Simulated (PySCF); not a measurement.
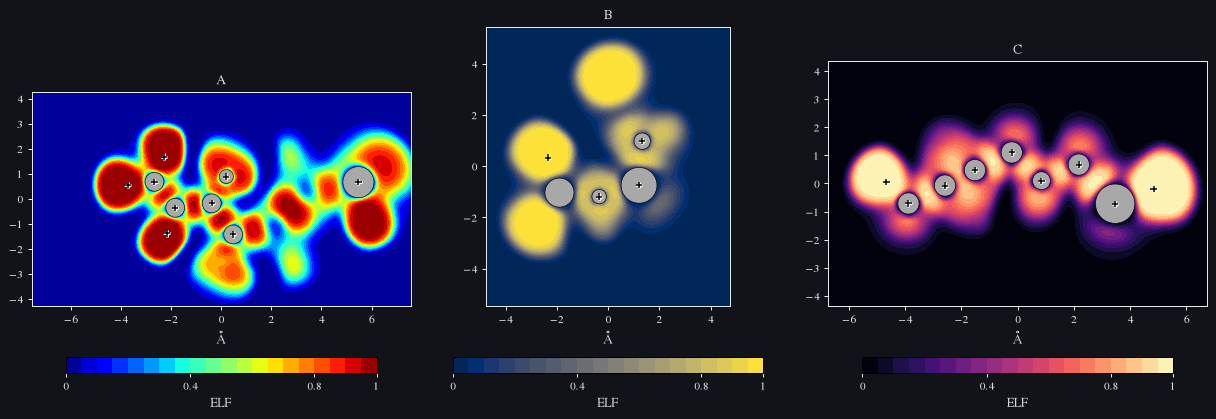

The electron localisation function of 3 systems, each on a plane through atoms (crosses mark nuclei in the plane; grey discs cover the cores).

Method: PBE0/pcSseg-1, SCF density, gas phase, non-relativistic (PySCF).

System 1: C$_{6}$H$_{10}$N$_{2}$Si (SMILES CC#CCNC[SiH2]C#N), the plane of atoms C3, C4 and N5. Geometry: GFN2-xTB.

```yaml
atoms:
  - { symbol: C, position_ang: [4.1643, 0.1759, 0.6004] }
  - { symbol: C, position_ang: [2.8499, -0.0269, 0.0313] }
  - { symbol: C, position_ang: [1.7719, -0.2136, -0.4578] }
  - { symbol: C, position_ang: [0.4473, -0.3981, -1.0212] }
  - { symbol: N, position_ang: [-0.5752, -0.2697, 0.0089] }
  - { symbol: C, position_ang: [-1.9248, -0.3556, -0.5155] }
  - { symbol: Si, position_ang: [-3.1616, -0.3199, 0.9328] }
  - { symbol: C, position_ang: [-2.9692, 1.3712, 1.7092] }
  - { symbol: N, position_ang: [-2.8304, 2.4124, 2.1674] }
  - { symbol: H, position_ang: [4.3537, -0.5658, 1.3761] }
  - { symbol: H, position_ang: [4.2317, 1.1715, 1.0382] }
  - { symbol: H, position_ang: [4.9240, 0.0785, -0.1750] }
  - { symbol: H, position_ang: [0.3053, 0.3282, -1.8460] }
  - { symbol: H, position_ang: [0.3692, -1.4080, -1.4444] }
  - { symbol: H, position_ang: [-0.4433, 0.6077, 0.5045] }
  - { symbol: H, position_ang: [-2.0111, -1.3108, -1.0441] }
  - { symbol: H, position_ang: [-2.1459, 0.4310, -1.2599] }
  - { symbol: H, position_ang: [-2.8189, -1.3005, 1.9586] }
  - { symbol: H, position_ang: [-4.5469, -0.3984, 0.4592] }
```

System 2: H$_{9}$NOSi$_{3}$, the plane of atoms N2, Si3 and O4. Geometry: GFN2-xTB.

```xyz
14

Si   -1.9379   -0.2386    0.8125
N    -1.2399    1.1237    0.0032
Si   -0.0522    1.1734   -1.2507
O     1.2461    0.3113   -0.8160
Si    2.3321   -0.2346    0.2518
H    -3.2768   -0.5138    0.2706
H    -1.0651   -1.3876    0.6038
H    -2.0500    0.1157    2.2323
H    -1.6979    2.0002    0.1893
H     0.3378    2.5724   -1.4025
H    -0.4915    0.5141   -2.4772
H     3.0757   -1.2387   -0.5058
H     1.6399   -0.8049    1.4070
H     3.1791    0.8871    0.6595
```

System 3: C$_{4}$H$_{9}$O$_{2}$PSi$_{2}$ (SMILES C=CC(=O)C(=O)[SiH2][SiH2]P), the plane of atoms C2, C3 and C5. Geometry: GFN2-xTB.

```xyz
18

C     3.8154   -0.3471   -1.0808
C     2.8530   -0.8930   -0.3432
C     1.4803   -0.3822   -0.3669
O     1.0746    0.5268   -1.0726
C     0.4602   -1.0691    0.5049
O     0.7146   -1.5983    1.5623
Si   -1.2853   -0.7974   -0.2372
Si   -1.8957    1.4043    0.2355
P    -3.9897    1.8851   -0.4236
H     3.5909    0.4767   -1.7401
H     4.8344   -0.6931   -1.0489
H     3.0322   -1.7146    0.3354
H    -2.1319   -1.8206    0.3920
H    -1.1849   -1.1369   -1.6603
H    -1.8960    1.6772    1.6824
H    -1.0562    2.4199   -0.4042
H    -4.5631    0.7299    0.0768
H    -3.8613    1.3388   -1.6880
```

**Match each panel to its system.**

Panel A is system 3, C$_{4}$H$_{9}$O$_{2}$PSi$_{2}$: the plane holds C, O, P and H. C–O (1.22 Å): the ELF peaks at about 0.85 between the atoms (a multiple bond). Panel B is system 2, H$_{9}$NOSi$_{3}$: the plane holds N, Si, O and H. Si–O (1.62 Å): the ELF peaks at about 0.85 between the atoms, as expected for a polar covalent bond. Panel C is system 1, C$_{6}$H$_{10}$N$_{2}$Si: the plane holds C, N, Si and H. C–C (1.20 Å): the ELF peaks at about 0.85 between the atoms; a multiple bond.

Time and hardware: 3 timed runs behind this (PBE0/pcSseg-1 NMR shielding; inputs of 14 to 19 atoms) took 24 to 73 s of wall time each, on one thread of Arm Neoverse V1. The hosts were shared, so the times are rough.
